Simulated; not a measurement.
## Geometry relaxation, with input and output: CH₈ClNSi (part 2 of 4)

Continued. System: CH₈ClNSi. Method: RKS PBE0-D4/def2-TZVP. The geometry is a transition state displaced along its imaginary mode. The reaction was set up to form Si1–N7 and C2–H6 and to break Si1–C2 and H6–N7 (atoms counted from 1 in the order of the input); sticks are drawn by distance alone.

Geometry of the input (Å):
```
Si -0.8477  0.4071  -0.4029
C  0.5947  -1.1502  0.6409
H  -0.9410  0.2103  -1.8606
H  -1.6134  1.2128  0.5654
Cl -2.2763  -1.2617  -0.1096
H  0.7152  -0.2248  0.2928
N  0.6339  1.4133  -0.4085
H  -0.0637  -1.2674  1.5086
H  1.6354  -1.2041  0.9524
H  0.3835  -1.9290  -0.1008
H  1.0962  1.5878  -1.2803
H  0.6830  2.2059  0.2027
```

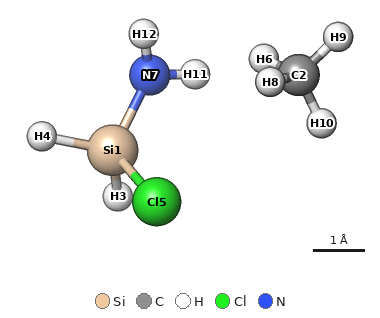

**Figure 1.** The geometry at step 13 of the log (ball-and-stick view, seen at a tilt; atoms are numbered from 1 in the order of the input).

```
mean field -23051.13199353 eV, -847.1134761437 hartree, gradient 3.9e-5 eV, S^2 0.000000; 1 other end points of the search recorded, 0 dependent functions left out
the calculation of the forces begins
reference -23051.13202951 eV, -847.1134774661 hartree; 26, 26 occupied and 158, 158 virtual orbitals, 1223 factors
Total energy: -23051.29978743 eV, -847.1196424559 hartree
Atom 0 at    -1.460531     1.349224    -0.997586 Å, force    -0.002287    -0.000882    -0.003977 eV/Å
Atom 1 at     1.237582    -1.759696     1.051443 Å, force     0.000352     0.001028     0.000493 eV/Å
Atom 2 at    -1.553828     1.131898    -2.456386 Å, force     0.000004    -0.001231    -0.001842 eV/Å
Atom 3 at    -2.134331     2.584715    -0.545638 Å, force     0.000923    -0.000188     0.000753 eV/Å
Atom 4 at    -2.509662    -0.215472    -0.131010 Å, force     0.000302     0.001434     0.003923 eV/Å
Atom 5 at     0.218700    -1.380452     0.980844 Å, force     0.000832    -0.001289     0.000758 eV/Å
Atom 6 at     0.182240     1.443485    -0.568095 Å, force     0.002029    -0.000371    -0.002191 eV/Å
Atom 7 at     1.304112    -2.478059     1.868130 Å, force     0.000196     0.000287    -0.004746 eV/Å
Atom 8 at     1.926156    -0.935950     1.242641 Å, force    -0.001633    -0.002810     0.001347 eV/Å
Atom 9 at     1.508795    -2.251984     0.117280 Å, force    -0.000603     0.003661     0.001188 eV/Å
Atom 10 at     0.834458     0.757749    -0.914947 Å, force     0.001056    -0.000061     0.002418 eV/Å
Atom 11 at     0.446209     1.754543     0.353327 Å, force    -0.001170     0.000421     0.001877 eV/Å
Dipole moment:     0.370014     0.118919     0.031987 e Å
```

## Trajectory as extended XYZ (Å, eV, eV/Å), 67 of the 79 frames kept, from step=1 to step=79
```
12
Properties=species:S:1:pos:R:3:forces:R:3 step=1 energy=-23048.53264
Si   -0.8477    0.4071   -0.4029   -0.4886   0.8901  -0.4997
C     0.5947   -1.1502    0.6409   -0.4120  -5.3607   2.0778
H    -0.9410    0.2103   -1.8606   -0.0039   0.0676  -0.1224
H    -1.6134    1.2128    0.5654   -0.0409   0.1282   0.0228
Cl   -2.2763   -1.2617   -0.1096    0.3985   0.1996   0.0289
H     0.7152   -0.2248    0.2928    0.4183   3.7729  -1.4317
N     0.6339    1.4133   -0.4085   -0.7875   0.0958  -0.2595
H    -0.0637   -1.2674    1.5086    0.2697   0.0670  -0.2234
H     1.6354   -1.2041    0.9524    0.3343  -0.4153   0.2620
H     0.3835   -1.9290   -0.1008    0.1536   0.2518   0.2242
H     1.0962    1.5878   -1.2803    0.1320   0.0733  -0.2289
H     0.6830    2.2059    0.2027    0.0265   0.2298   0.1499
12
Properties=species:S:1:pos:R:3:forces:R:3 step=2 energy=-23049.14270
Si   -0.8510    0.4864   -0.4369   -0.5251   1.1021  -0.5986
C     0.6137   -1.2963    0.7064    0.9916  -1.4676   0.8716
H    -0.9509    0.3047   -1.9004   -0.0657  -0.0065  -0.0471
H    -1.6218    1.3065    0.5215   -0.0803   0.0133   0.0019
Cl   -2.1807   -1.2296   -0.0960    0.2779   0.2664  -0.0324
H     0.7183   -0.2957    0.3232   -0.1230   0.5370  -0.2513
N     0.5845    1.5354   -0.4727   -0.7150  -0.4210  -0.0292
H    -0.0396   -1.4107    1.5684    0.0195   0.1890  -0.1251
H     1.6579   -1.3799    1.0310    0.0533  -0.2953   0.1364
H     0.4052   -2.0685   -0.0309   -0.0033   0.2250  -0.0352
H     1.0396    1.7140   -1.3524    0.1032  -0.0971  -0.0097
H     0.6245    2.3338    0.1386    0.0669  -0.0452   0.1188
12
Properties=species:S:1:pos:R:3:forces:R:3 step=3 energy=-23049.64179
Si   -0.9402    0.5759   -0.4983   -0.5005   0.8008  -0.5222
C     0.7057   -1.3397    0.7581    0.7577  -0.3876   0.3491
H    -1.0643    0.4100   -1.9550   -0.1840   0.0749  -0.1704
H    -1.7339    1.4070    0.4223   -0.1820   0.1182  -0.0275
Cl   -2.0902   -1.2097   -0.0757    0.3125   0.4001  -0.0643
H     0.8006   -0.3045    0.4159   -0.0362  -0.3259   0.1102
N     0.5384    1.5153   -0.4918   -0.7134  -0.2518   0.0218
H    -0.0106   -1.4365    1.5685    0.0780  -0.0081   0.0392
H     1.7136   -1.5533    1.1136    0.1019  -0.2395   0.1055
H     0.4365   -2.0184   -0.0495    0.1216   0.0599   0.0694
H     1.0170    1.6702   -1.3649    0.1141  -0.0805   0.1181
H     0.6273    2.2836    0.1568    0.1303  -0.1604  -0.0290
12
Properties=species:S:1:pos:R:3:forces:R:3 step=5 energy=-23050.64666
Si   -1.1775    0.8121   -0.6671   -0.1463   0.0630  -0.0535
C     0.9033   -1.4492    0.8646   -0.2554   0.1643  -0.3521
H    -1.3208    0.6545   -2.1243   -0.2991   0.3084  -0.1310
H    -1.9862    1.6468    0.2393   -0.2315   0.2437  -0.2686
Cl   -1.9427   -1.0485   -0.0968    0.0991   0.1622  -0.0369
H     0.9241   -0.4024    0.5194    0.3520  -0.5833   0.2748
N     0.3951    1.4610   -0.5116    0.1920   0.5796   0.0678
H     0.1265   -1.5165    1.6297    0.2691  -0.1633   0.0791
H     1.8751   -1.7640    1.2403    0.0054  -0.0297   0.0092
H     0.5731   -2.0615    0.0090    0.3601   0.0697   0.4145
H     1.0100    1.5236   -1.3226   -0.2527  -0.1298   0.5829
H     0.6199    2.1442    0.2200   -0.0927  -0.6849  -0.5862
12
Properties=species:S:1:pos:R:3:forces:R:3 step=6 energy=-23050.93080
Si   -1.2730    0.8984   -0.7285    0.1292   0.1235  -0.0298
C     0.9813   -1.5038    0.9081   -0.3775   0.1338  -0.3587
H    -1.4398    0.7934   -2.1913   -0.2552   0.2452  -0.0455
H    -2.0911    1.7709    0.1344   -0.2030   0.1743  -0.2364
Cl   -1.9248   -0.9681   -0.1234   -0.0003  -0.0334   0.0159
H     1.0079   -0.4635    0.5548    0.2450  -0.3960   0.2113
N     0.3270    1.4449   -0.5185    0.7721   0.7468  -0.0132
H     0.2020   -1.5684    1.6721    0.2457  -0.1080   0.0458
H     1.9463   -1.8261    1.2884    0.0698  -0.0364   0.0433
H     0.6571   -2.1212    0.0567    0.2800   0.0538   0.3288
H     1.0040    1.4566   -1.2918   -0.6051  -0.1377   0.7493
H     0.6031    2.0870    0.2389   -0.3007  -0.7660  -0.7107
12
Properties=species:S:1:pos:R:3:forces:R:3 step=7 energy=-23051.08787
Si   -1.3139    0.9617   -0.7644   -0.2462  -0.0529  -0.0378
C     1.0341   -1.5519    0.9419   -0.2072  -0.0068  -0.2510
H    -1.5583    0.9436   -2.2117   -0.0853   0.0123  -0.2093
H    -2.1816    1.8765   -0.0093   -0.1299   0.1154   0.0701
Cl   -1.8766   -0.9240   -0.1251   -0.0872   0.1339  -0.0706
H     1.0657   -0.5113    0.5940    0.1984  -0.3330   0.1838
N     0.2929    1.4285   -0.5219    0.9050   0.7491   0.1066
H     0.2555   -1.6239    1.7066    0.2254  -0.0631   0.0134
H     2.0000   -1.8857    1.3297   -0.1141   0.0557  -0.0568
H     0.7135   -2.1685    0.0883    0.2646   0.0812   0.3175
H     0.9835    1.4127   -1.2737   -0.4527  -0.0954   0.5151
H     0.5853    2.0424    0.2455   -0.2708  -0.5962  -0.5809
12
Properties=species:S:1:pos:R:3:forces:R:3 step=8 energy=-23051.22031
Si   -1.4082    1.0864   -0.8440    0.0763   0.0145   0.0369
C     1.1207   -1.6367    0.9950    0.1131  -0.0748   0.0548
H    -1.6530    1.0831   -2.3076    0.0146   0.0401   0.0925
H    -2.2743    2.0270   -0.0883    0.0734  -0.0465  -0.0844
Cl   -1.9573   -0.7967   -0.1972   -0.0973   0.0097  -0.0288
H     1.1326   -0.6083    0.6334    0.0202  -0.0792   0.0350
N     0.2255    1.4569   -0.5468   -0.0073   0.2681  -0.1155
H     0.3816   -1.7265    1.7916    0.0274  -0.0012  -0.0197
H     2.1051   -1.9212    1.3746   -0.0601   0.0284  -0.0307
H     0.8384   -2.2972    0.1743    0.0216   0.0153   0.0378
H     0.9491    1.3530   -1.2395   -0.0958  -0.0728   0.0518
H     0.5397    1.9801    0.2545   -0.0862  -0.1016  -0.0297
12
Properties=species:S:1:pos:R:3:forces:R:3 step=9 energy=-23051.21296 accepted=F
Si   -1.4058    1.0833   -0.8409   -0.1782   0.2242  -0.1815
C     1.1558   -1.6912    1.0251   -0.0546  -0.0048  -0.0128
H    -1.6355    1.1152   -2.2925   -0.0420  -0.0870  -0.1751
H    -2.2459    2.0405   -0.1118   -0.1553   0.0867   0.1637
Cl   -2.1015   -0.7778   -0.2405    0.2823   0.1043   0.0287
H     1.1285   -0.6697    0.6469    0.0434  -0.0142   0.0189
N     0.1991    1.5765   -0.6024   -0.0956  -0.1481   0.0389
H     0.4266   -1.7896    1.8286    0.0192  -0.0068   0.0216
H     2.1512   -1.9339    1.3949    0.0164   0.0039   0.0038
H     0.8827   -2.3715    0.2192    0.0245  -0.0202  -0.0019
H     0.9311    1.3902   -1.2650    0.0621  -0.0539   0.0860
H     0.5135    2.0279    0.2385    0.0778  -0.0840   0.0098
12
Properties=species:S:1:pos:R:3:forces:R:3 step=10 energy=-23051.24915
Si   -1.4311    1.1207   -0.8645    0.0549   0.0536   0.0039
C     1.1491   -1.6683    1.0143    0.0766  -0.0448   0.0394
H    -1.6778    1.1199   -2.3261    0.0161   0.0193   0.0669
H    -2.2973    2.0625   -0.1149    0.0544  -0.0346  -0.0504
Cl   -1.9765   -0.7620   -0.2146   -0.0772  -0.0311  -0.0077
H     1.1519   -0.6418    0.6481    0.0134  -0.0515   0.0241
N     0.1951    1.5180   -0.5792    0.0477   0.1983  -0.0854
H     0.4144   -1.7593    1.8145    0.0177   0.0003  -0.0153
H     2.1371   -1.9402    1.3904   -0.0352   0.0186  -0.0184
H     0.8702   -2.3351    0.1983    0.0105   0.0074   0.0203
H     0.9399    1.3246   -1.2288   -0.1030  -0.0517   0.0544
H     0.5249    1.9609    0.2625   -0.0761  -0.0839  -0.0318
12
Properties=species:S:1:pos:R:3:forces:R:3 step=12 energy=-23051.28430
Si   -1.4896    1.2137   -0.9200   -0.0121  -0.0132   0.0018
C     1.2333   -1.7277    1.0607    0.0140  -0.0130   0.0082
H    -1.7237    1.2262   -2.3796    0.0024   0.0045   0.0020
H    -2.3402    2.1691   -0.1792    0.0038   0.0027  -0.0033
Cl   -2.0713   -0.6671   -0.2778   -0.0117   0.0007  -0.0031
H     1.2276   -0.7028    0.6923    0.0009  -0.0032   0.0018
N     0.1375    1.6102   -0.6334   -0.0004   0.0464  -0.0196
H     0.5057   -1.8205    1.8661    0.0008  -0.0014   0.0007
H     2.2261   -1.9847    1.4295    0.0022  -0.0027   0.0017
H     0.9562   -2.3993    0.2490    0.0009  -0.0016   0.0012
H     0.8777    1.2212   -1.1939    0.0014  -0.0129  -0.0016
H     0.4607    1.8616    0.2862   -0.0024  -0.0065   0.0103
12
Properties=species:S:1:pos:R:3:forces:R:3 step=13 energy=-23051.28652
Si   -1.5121    1.2468   -0.9401   -0.0106  -0.0130   0.0002
C     1.2667   -1.7620    1.0837   -0.0185   0.0095  -0.0202
H    -1.7420    1.2603   -2.3995   -0.0050   0.0040  -0.0114
H    -2.3591    2.2056   -0.2012   -0.0078   0.0103   0.0018
Cl   -2.1016   -0.6325   -0.2988    0.0048   0.0037   0.0007
H     1.2649   -0.7360    0.7166    0.0071  -0.0085   0.0062
N     0.1167    1.6429   -0.6526    0.0271  -0.0072   0.0175
H     0.5372   -1.8523    1.8877    0.0066  -0.0053   0.0045
H     2.2584   -2.0227    1.4524    0.0001  -0.0035   0.0019
H     0.9867   -2.4303    0.2698    0.0092  -0.0001   0.0117
H     0.8507    1.2180   -1.1968   -0.0083   0.0098   0.0051
H     0.4333    1.8622    0.2787   -0.0047   0.0002  -0.0179
12
Properties=species:S:1:pos:R:3:forces:R:3 step=14 energy=-23051.28627 accepted=F
Si   -1.5228    1.2613   -0.9494    0.0172   0.0042   0.0061
C     1.2807   -1.7814    1.0953   -0.0082   0.0032  -0.0084
H    -1.7539    1.2761   -2.4094    0.0015  -0.0018   0.0029
H    -2.3711    2.2219   -0.2124    0.0024  -0.0032  -0.0017
Cl   -2.1070   -0.6183   -0.3051   -0.0035   0.0020  -0.0020
H     1.2820   -0.7553    0.7287    0.0017  -0.0048   0.0024
N     0.1072    1.6548   -0.6594   -0.1728   0.0137  -0.0868
H     0.5516   -1.8712    1.8997    0.0023  -0.0016   0.0006
H     2.2716   -2.0444    1.4646    0.0011  -0.0009   0.0008
H     1.0008   -2.4500    0.2818    0.0031   0.0015   0.0053
H     0.8391    1.2323   -1.2020    0.1032  -0.0572  -0.0838
H     0.4218    1.8744    0.2679    0.0520   0.0449   0.1648
12
Properties=species:S:1:pos:R:3:forces:R:3 step=15 energy=-23051.28676
Si   -1.5169    1.2525   -0.9441    0.0072   0.0040   0.0019
C     1.2720   -1.7711    1.0885   -0.0001  -0.0007  -0.0013
H    -1.7479    1.2672   -2.4039    0.0001  -0.0024  -0.0008
H    -2.3648    2.2130   -0.2071   -0.0015  -0.0010   0.0012
Cl   -2.1028   -0.6269   -0.3005   -0.0003   0.0040  -0.0016
H     1.2718   -0.7452    0.7219   -0.0011  -0.0044   0.0010
N     0.1124    1.6482   -0.6555   -0.0123  -0.0017  -0.0013
H     0.5439   -1.8621    1.8937   -0.0001  -0.0003  -0.0005
H     2.2635   -2.0324    1.4575    0.0037  -0.0016   0.0016
H     0.9932   -2.4407    0.2757    0.0001   0.0015   0.0018
H     0.8468    1.2266   -1.2010    0.0023   0.0024   0.0019
H     0.4286    1.8707    0.2748    0.0020   0.0002  -0.0038
12
Properties=species:S:1:pos:R:3:forces:R:3 step=16 energy=-23051.28688
Si   -1.5228    1.2626   -0.9495    0.0067   0.0024  -0.0015
C     1.2803   -1.7862    1.0966    0.0047  -0.0024   0.0048
H    -1.7543    1.2730   -2.4096    0.0018   0.0051   0.0042
H    -2.3730    2.2214   -0.2124    0.0047   0.0006  -0.0049
Cl   -2.1063   -0.6164   -0.3044    0.0000  -0.0071   0.0043
H     1.2774   -0.7609    0.7286   -0.0016   0.0022  -0.0013
N     0.1062    1.6602   -0.6617   -0.0343   0.0020  -0.0107
H     0.5530   -1.8781    1.9023   -0.0007   0.0001  -0.0005
H     2.2728   -2.0445    1.4655   -0.0013   0.0003  -0.0007
H     1.0030   -2.4576    0.2849   -0.0014  -0.0017  -0.0023
H     0.8411    1.2408   -1.2077    0.0126  -0.0047  -0.0051
H     0.4224    1.8858    0.2674    0.0088   0.0031   0.0136
12
Properties=species:S:1:pos:R:3:forces:R:3 step=18 energy=-23051.28692
Si   -1.5232    1.2637   -0.9502    0.0061   0.0002   0.0020
C     1.2804   -1.7894    1.0975    0.0008   0.0000   0.0004
H    -1.7546    1.2737   -2.4100   -0.0012  -0.0007   0.0000
H    -2.3740    2.2228   -0.2146   -0.0010  -0.0003  -0.0008
Cl   -2.1018   -0.6160   -0.3015   -0.0023  -0.0005  -0.0003
H     1.2732   -0.7646    0.7279   -0.0005  -0.0003  -0.0001
N     0.1048    1.6643   -0.6632   -0.0010   0.0005  -0.0006
H     0.5542   -1.8825    1.9041    0.0001  -0.0003   0.0001
H     2.2742   -2.0437    1.4656   -0.0008   0.0002  -0.0004
H     1.0044   -2.4630    0.2871    0.0001  -0.0006   0.0000
H     0.8406    1.2449   -1.2088   -0.0005   0.0013   0.0006
H     0.4216    1.8900    0.2660    0.0001   0.0004  -0.0009
12
Properties=species:S:1:pos:R:3:forces:R:3 step=19 energy=-23051.28693
Si   -1.5233    1.2651   -0.9508   -0.0020   0.0035  -0.0005
C     1.2810   -1.7937    1.0990    0.0003   0.0008  -0.0004
H    -1.7554    1.2738   -2.4105    0.0006  -0.0022  -0.0009
H    -2.3755    2.2241   -0.2166   -0.0006  -0.0004   0.0013
Cl   -2.1007   -0.6144   -0.3004    0.0015   0.0011  -0.0002
H     1.2682   -0.7698    0.7271   -0.0007  -0.0012   0.0001
N     0.1040    1.6692   -0.6649    0.0036  -0.0035   0.0017
H     0.5566   -1.8886    1.9070    0.0002   0.0000   0.0000
H     2.2766   -2.0424    1.4660   -0.0006   0.0002  -0.0004
H     1.0069   -2.4705    0.2905    0.0003   0.0001   0.0002
H     0.8405    1.2510   -1.2104   -0.0013   0.0011   0.0001
H     0.4210    1.8963    0.2640   -0.0013   0.0004  -0.0011
12
Properties=species:S:1:pos:R:3:forces:R:3 step=20 energy=-23051.28694
Si   -1.5233    1.2665   -0.9512   -0.0016   0.0013  -0.0002
C     1.2808   -1.7965    1.0995    0.0007   0.0013  -0.0007
H    -1.7552    1.2732   -2.4109    0.0002  -0.0009  -0.0006
H    -2.3762    2.2252   -0.2177   -0.0009  -0.0002   0.0005
Cl   -2.0986   -0.6130   -0.2990    0.0005   0.0008   0.0001
H     1.2618   -0.7735    0.7252   -0.0008  -0.0020   0.0004
N     0.1037    1.6721   -0.6655    0.0043  -0.0023   0.0016
H     0.5585   -1.8933    1.9092    0.0004   0.0002  -0.0001
H     2.2784   -2.0390    1.4653   -0.0012   0.0003  -0.0006
H     1.0089   -2.4767    0.2932    0.0005   0.0005   0.0004
H     0.8406    1.2546   -1.2110   -0.0009   0.0005  -0.0005
H     0.4205    1.9005    0.2630   -0.0013   0.0006  -0.0004
12
Properties=species:S:1:pos:R:3:forces:R:3 step=21 energy=-23051.28695
Si   -1.5220    1.2682   -0.9514   -0.0022  -0.0020   0.0011
C     1.2792   -1.8003    1.0993    0.0036   0.0038  -0.0020
H    -1.7531    1.2709   -2.4113    0.0003   0.0007   0.0002
H    -2.3768    2.2270   -0.2200   -0.0001   0.0008  -0.0010
Cl   -2.0953   -0.6106   -0.2952   -0.0005   0.0002  -0.0003
H     1.2442   -0.7797    0.7191   -0.0008  -0.0080   0.0028
N     0.1042    1.6760   -0.6655    0.0035  -0.0004   0.0012
H     0.5623   -1.9023    1.9132    0.0017   0.0010  -0.0009
H     2.2820   -2.0272    1.4615   -0.0063   0.0012  -0.0025
H     1.0126   -2.4890    0.2983    0.0019   0.0026   0.0021
H     0.8421    1.2595   -1.2103   -0.0002  -0.0001  -0.0007
H     0.4205    1.9074    0.2625   -0.0009   0.0002   0.0000
12
Properties=species:S:1:pos:R:3:forces:R:3 step=22 energy=-23051.28696
Si   -1.5215    1.2686   -0.9512   -0.0009  -0.0023  -0.0013
C     1.2785   -1.8008    1.0986    0.0054   0.0047  -0.0020
H    -1.7513    1.2699   -2.4113    0.0004   0.0010   0.0007
H    -2.3764    2.2287   -0.2216    0.0004  -0.0002  -0.0004
Cl   -2.0959   -0.6094   -0.2941   -0.0009   0.0009   0.0004
H     1.2355   -0.7814    0.7159   -0.0005  -0.0105   0.0039
N     0.1049    1.6758   -0.6645   -0.0001   0.0006   0.0009
H     0.5644   -1.9056    1.9148    0.0023   0.0012  -0.0014
H     2.2838   -2.0200    1.4588   -0.0091   0.0018  -0.0036
H     1.0144   -2.4934    0.3001    0.0023   0.0033   0.0028
H     0.8429    1.2591   -1.2088    0.0005  -0.0006  -0.0005
H     0.4206    1.9085    0.2633    0.0003   0.0000   0.0005
12
Properties=species:S:1:pos:R:3:forces:R:3 step=23 energy=-23051.28698
Si   -1.5202    1.2695   -0.9513    0.0006   0.0004   0.0008
C     1.2773   -1.8009    1.0967    0.0115   0.0091  -0.0021
H    -1.7463    1.2689   -2.4121    0.0006  -0.0007   0.0018
H    -2.3749    2.2329   -0.2258    0.0017  -0.0001  -0.0012
Cl   -2.1012   -0.6055   -0.2911   -0.0005   0.0006  -0.0013
H     1.2143   -0.7843    0.7083    0.0006  -0.0211   0.0082
N     0.1065    1.6731   -0.6611   -0.0071   0.0017  -0.0018
H     0.5706   -1.9130    1.9184    0.0050   0.0021  -0.0037
H     2.2889   -2.0014    1.4513   -0.0205   0.0039  -0.0076
H     1.0194   -2.5026    0.3039    0.0040   0.0060   0.0052
H     0.8451    1.2554   -1.2038    0.0019  -0.0009   0.0007
H     0.4204    1.9080    0.2666    0.0023  -0.0010   0.0008
12
Properties=species:S:1:pos:R:3:forces:R:3 step=25 energy=-23051.28702
Si   -1.5218    1.2742   -0.9541   -0.0016   0.0002   0.0017
C     1.2800   -1.8028    1.0975    0.0081   0.0110  -0.0003
H    -1.7422    1.2728   -2.4155   -0.0008   0.0003  -0.0025
H    -2.3727    2.2440   -0.2329   -0.0029   0.0007   0.0001
Cl   -2.1161   -0.5965   -0.2939    0.0006  -0.0005   0.0006
H     1.1911   -0.7888    0.7078    0.0007  -0.0166   0.0061
N     0.1058    1.6693   -0.6587    0.0099  -0.0019   0.0019
H     0.5845   -1.9279    1.9269    0.0053  -0.0001  -0.0054
H     2.2991   -1.9807    1.4419   -0.0155   0.0027  -0.0046
H     1.0296   -2.5115    0.3087    0.0008   0.0030   0.0039
H     0.8440    1.2463   -1.1981   -0.0023   0.0006  -0.0001
H     0.4185    1.9016    0.2703   -0.0023   0.0006  -0.0014
```

The PBE0-D4/def2-TZVP run behind this (12 atoms in its input) took 2.8 min (wall time) on 4 threads of Arm Neoverse V2. Launch command: `dft run in.yaml --threads 4 --pin off --events-out ev --progress --plain --max-ram 9574MiB`. The host was shared with other jobs. The program was a development build.
